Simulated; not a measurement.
GeH2OBrF3: several calculations on one system

Part 1: Relaxation

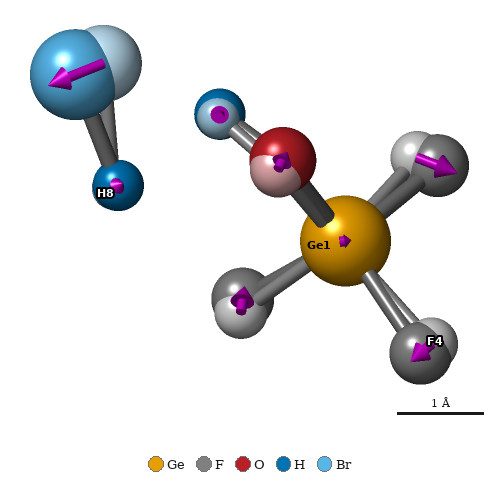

This is a relaxation of GeH₂OBrF₃. The starting structure is drawn faded, the final one solid; purple arrows show the displacements, 2 times their true length. The two geometries are superimposed by the best rigid fit.

The picture is a ball-and-stick view, seen from a free direction.

The run was meant to prepare an end point of a later path (reaction) calculation, from a guessed geometry; whether the relaxed structure still is that end point isn't judged here.

All numbers below come from an electronic-structure code, RKS PBE-D4/def2-SVP. Set-up: no spin polarisation; force threshold 0.03 eV/Å; at most 50 steps.

> Atoms of which element are displaced furthest, and by how much?

Bromine: up to 0.37 Å, against 0.27 Å for fluorine.

> What did the optimiser do to the structure, and how much energy did it gain?

The largest move after the best rigid fit is that of the Br atom, 0.37 Å. By element the largest moves are Br 0.37 Å, F 0.27 Å, O 0.14 Å, H 0.12 Å, Ge 0.07 Å. Some distances before and after: Br–H 1.507 → 1.448 Å, F–Ge 1.715 → 1.755 Å, Ge–O 1.751 → 1.746 Å. After 11 accepted moves (12 points after the start) the energy has fallen by 1.86 kcal/mol. The largest force component goes from 1.1 to 0.011 eV/Å. The line search rejected the trial step at point 11 of the run, counted from 0. Cost: 21 s on 4 threads of Arm Neoverse V1, with other jobs on the host, peak memory 0.2 GiB.

Part 2: Relaxation

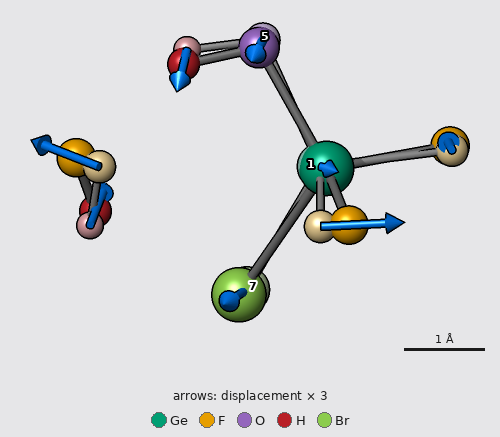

This is a relaxation of GeH₂OBrF₃. The starting structure is drawn faded, the final one solid; blue arrows show the displacements, 3 times their true length. The two geometries are superimposed by the best rigid fit.

The picture is a ball-and-stick view, seen from a free direction.

The run was meant to prepare an end point of a later path (reaction) calculation, from a guessed geometry; whether the relaxed structure still is that end point isn't judged here.

These are results of RKS PBE-D4/def2-SVP, not measurements. (no spin polarisation; force threshold 0.03 eV/Å; at most 50 steps)

**Describe the change and its energy.**

The atom that moves furthest after the best rigid fit is an F atom (0.40 Å). By element the largest moves are F 0.40 Å, H 0.36 Å, Br 0.33 Å, O 0.21 Å, Ge 0.10 Å. Near-neighbour distances that change, for instance: Br–Ge 2.378 → 2.326 Å, F–H 0.935 → 0.950 Å, H–O 0.983 → 0.990 Å. The energy falls by 8.07 kJ/mol in 8 accepted moves (9 points after the start). Largest force component: 0.59 eV/Å at the start, 0.023 eV/Å at the end. The line search rejected the trial step at point 6 of the run, counted from 0. Cost: 18 s on 4 threads of Arm Neoverse V1, with other jobs on the host, peak memory 0.21 GiB.

Part 3: Path

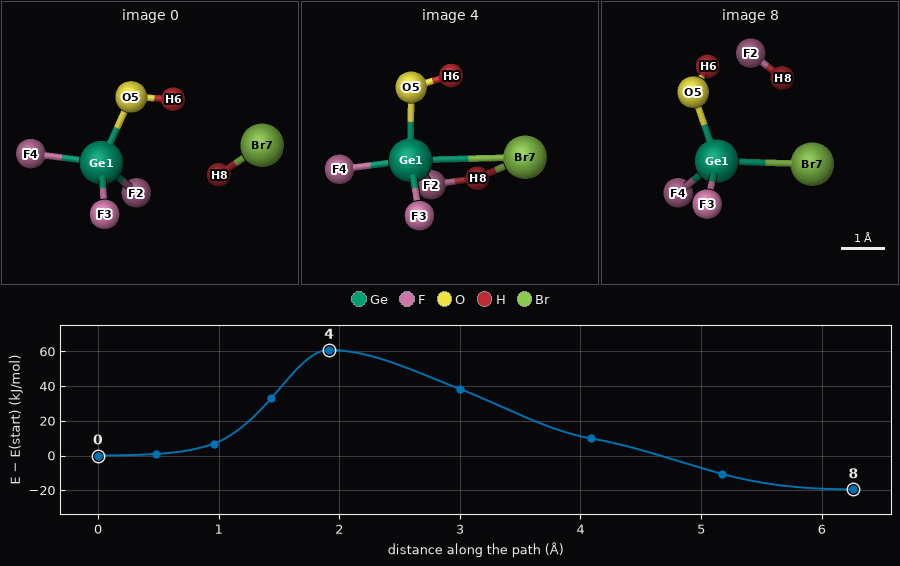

A search for the minimum-energy path of GeH2OBrF3 by the nudged elastic band. Images are numbered from 0 (start) to 8 (end). Style: ball-and-stick. Shown at a tilt.

These are results of RKS PBE-D4/def2-SVP, not measurements. Set-up: 7 movable images; climbing image; force threshold 0.05 eV/Å; iteration limit 60; starting path through a guess of the saddle point.

Q: Read off the barrier and say what moves.

A: Breaking: Br7–H8 (1.45 → 1.76 at the top → 2.37 Å), Ge1–F2 (1.76 → 1.97 at the top → 3.19 Å). Forming: F2–H8 (1.98 → 1.12 at the top → 0.95 Å), Ge1–Br7 (3.81 → 2.70 at the top → 2.33 Å). The energy climbs by 60.9 kJ/mol to image 4 and then falls by 80.4 kJ/mol, so the end point sits at −19.5 kJ/mol. The band is converged. At the top, the vibrational analysis gives one imaginary mode (223i cm⁻¹), as a transition state must have.

Cost: 3.2 min on 4 threads of Arm Neoverse V1, with other jobs on the host, peak memory 0.23 GiB.
